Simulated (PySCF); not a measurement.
**C$_{5}$H$_{5}$ClN$_{2}$Si: density, localisation and related maps**

| atom | x (Å) | y (Å) | z (Å) |
| --- | --- | --- | --- |
| C | -2.9859 | 1.4945 | 0.2333 |
| C | -2.3111 | 0.5102 | 0.0810 |
| Si | -1.2596 | -0.9914 | -0.1512 |
| N | 0.4157 | -0.4721 | 0.0280 |
| C | 1.2351 | -0.6296 | 1.1008 |
| N | 2.4074 | -0.0966 | 0.9354 |
| C | 2.3711 | 0.4491 | -0.3105 |
| Cl | 3.7085 | 1.2672 | -0.9671 |
| C | 1.1552 | 0.2317 | -0.8890 |
| H | -3.5762 | 2.3558 | 0.3672 |
| H | -1.3909 | -1.5165 | -1.5091 |
| H | -1.4660 | -1.9660 | 0.9167 |
| H | 0.9300 | -1.1481 | 1.9864 |
| H | 0.7660 | 0.5114 | -1.8443 |

Geometry: GFN2-xTB.

Computed with PBE0/pcSseg-1, SCF density, gas phase, non-relativistic (PySCF).

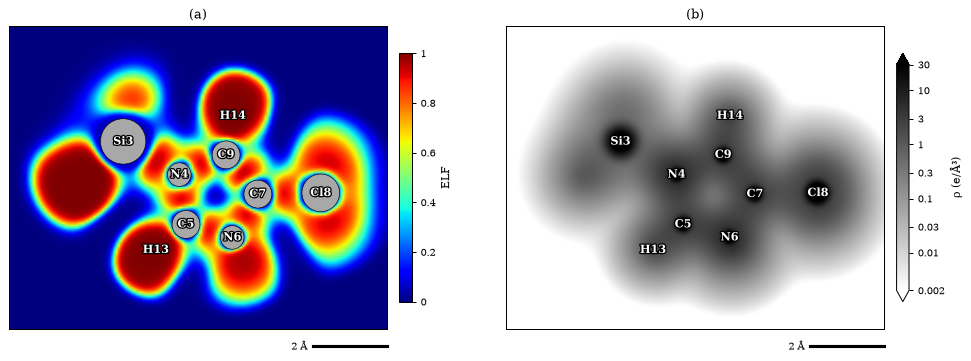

Figure 1. (a) ELF; (b) electron density on the plane of atoms Cl8, C7 and C9. Grey discs cover the atomic cores in the ELF map.

Question: Interpret the plot.

Answer: The section cuts through Si, N, C, Cl and H sites. C–N (1.30 Å): ρ at the midpoint is about 2.7 e/Å³; the ELF peaks at about 0.90 between the atoms: localised, covalent bonding. C–Cl (1.70 Å): ρ at the midpoint is about 1.5 e/Å³; the ELF peaks at about 0.90 between the atoms: localised, covalent bonding. Si–N (1.76 Å): ρ at the midpoint is about 1 e/Å³; the ELF peaks at about 0.95 between the atoms (a polar covalent bond). C–H (1.07 Å): the density is about 2.1 e/Å³ at the midpoint; the ELF climbs to about 1 towards the hydrogen, as it does in any bond to H (an ordinary covalent bond to hydrogen). C–N (1.36 Å): the density is about 2.3 e/Å³ at the midpoint; the ELF peaks at about 0.90 between the atoms (localised, covalent bonding). The ELF also peaks beside N6 and Cl8, away from the bonds: lone-pair regions.

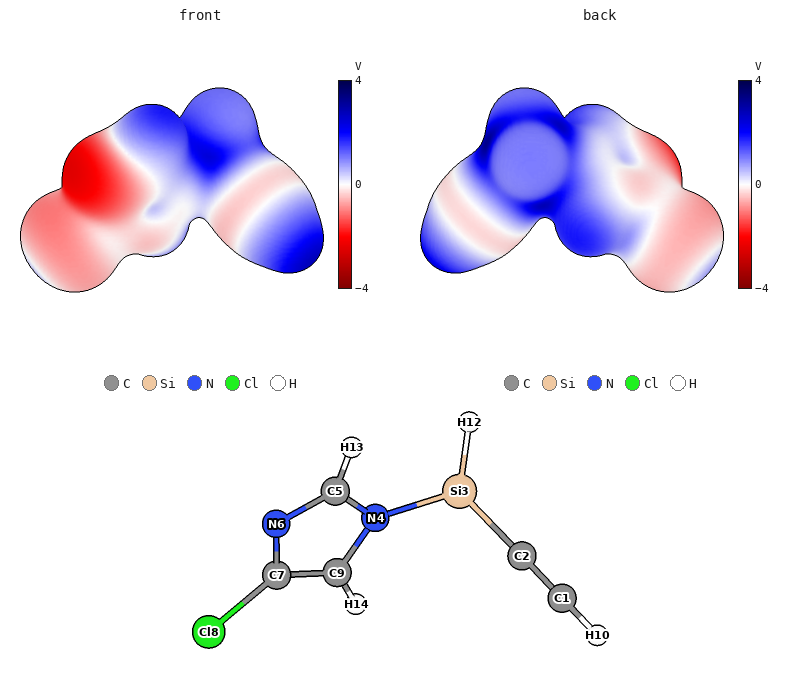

Figure 2. The molecular electrostatic potential painted on the density surface at 0.004 e/bohr³, seen from the front and from behind; the colour scale runs from red (negative) to blue (positive). The bare structure is drawn below in the same view.

Question: Describe the electrostatic potential map.

Answer: The most negative region (about −2.3 V) lies over N6, the most positive (about +2.9 V) over Si3. Cl8 shows a σ-hole: about +0.7 V at the tip opposite its bond, against about −0.7 V on its flanks. N6 is a likely acceptor of a hydrogen bond.

Question: How polar is the molecule by this calculation?

Answer: Its dipole moment is 5.15 D.

Cost: the PBE0/pcSseg-1 NMR shielding run behind this (14 atoms in its input) took 35 s of wall time on one thread of AMD EPYC 7B13, with a peak memory of 0.83 GiB. The host was shared, so the time is rough.
